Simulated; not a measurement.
Sb$_{2}$PdN$_{4}$

The calculation's input:

```
crystal:
  lattice:
    - [-2.5848080792, 2.5557983052, 3.9959021666]
    - [2.6488632509, -2.613083854, 4.0756372268]
    - [2.5805531155, 2.6088288903, -4.0335454793]
  atoms:
    - { symbol: Sb, position: [0.4720304272, 0.5369279269, 0.0377044938] }
    - { symbol: Sb, position: [0.2203467175, 0.7757216258, 0.4856375079] }
    - { symbol: Pd, position: [-0.0221967948, -0.0452205997, -0.0573890106] }
    - { symbol: "N", position: [0.1059004689, 0.0785798407, 0.4175885909] }
    - { symbol: "N", position: [0.5879186327, 0.6791825156, 0.49422172] }
    - { symbol: "N", position: [0.3751087859, 0.8482353989, 0.988728203] }
    - { symbol: "N", position: [0.8602918506, 0.3905633158, 0.0322043303] }
kpoints:
  mp_grid: { grid: [6, 6, 6] }
hamiltonian:
  xc: pbesol
scf:
  occupations: { method: fermi_dirac, width: 0.05 }
relax:
  f_tol: 0.01
  cell: {}
  max_steps: 120
output:
  write_density: true
  write_potential: true
  elf: true
  volumetric_format: npy
```

Command:

```sh
dft run input.yaml --threads 4 --pin off --max-ram 4608MiB --backend cpu --events-out ev --progress --plain --runs-dir out
```

Below, planes, directions and counts refer to the conventional cell (a = 7.41 Å, b = 7.98 Å, c = 5.22 Å, α = 89.99°, β = 134.71°, γ = 90.01°).

The fields are those of the run's last geometry, not of the input's.

Space group C2 (the run itself found P1); a cell that goes back to a database of computed crystals (as listed there, or changed since), not necessarily the ambient phase; started from the Al2ZnS4-82 prototype, which need not be the ambient phase; changed on purpose from its base cell (shaken).

The calculation used an electronic-structure code, DFT, PBEsol, plane waves, PAW.

### What can the converged valence pseudo-density and electron localisation function tell about the bonding?

Sb–N (2.01 Å): ρ is about 0.86 e/Å³ halfway; the ELF peaks at about 0.80 in the valence shell of N, 0.7 Å from its nucleus, and is about 0.40 at the midpoint.

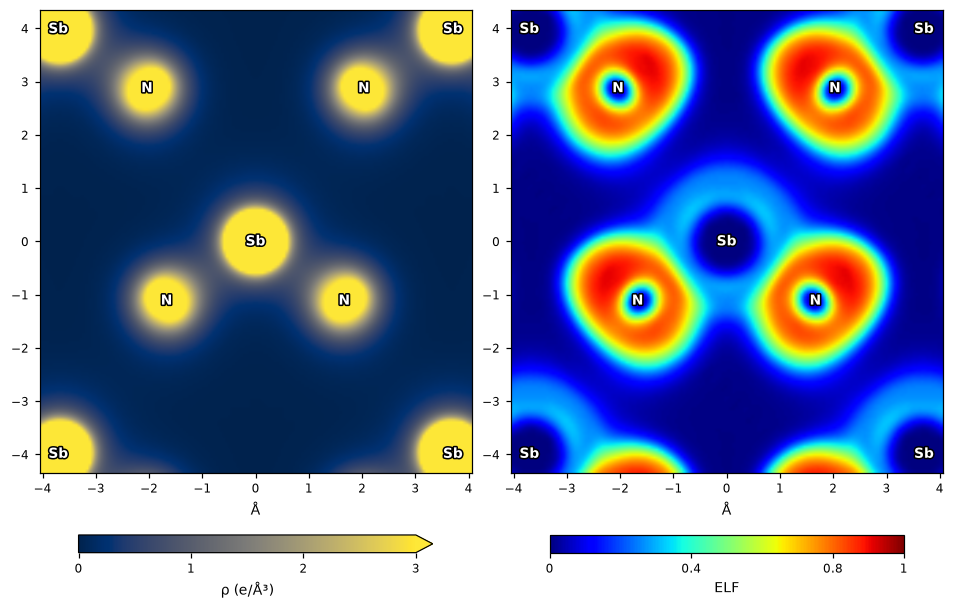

Computed valence pseudo-density and electron localisation function on the (001) plane of the conventional cell, in this order. 

Cost: the PBEsol relaxation behind this (7 atoms in its input) needed 2.9 min (wall time) on 4 threads of Arm Neoverse V1, with a peak memory of 0.7 GiB. The host was shared, so the time is rough. The program was a development build.
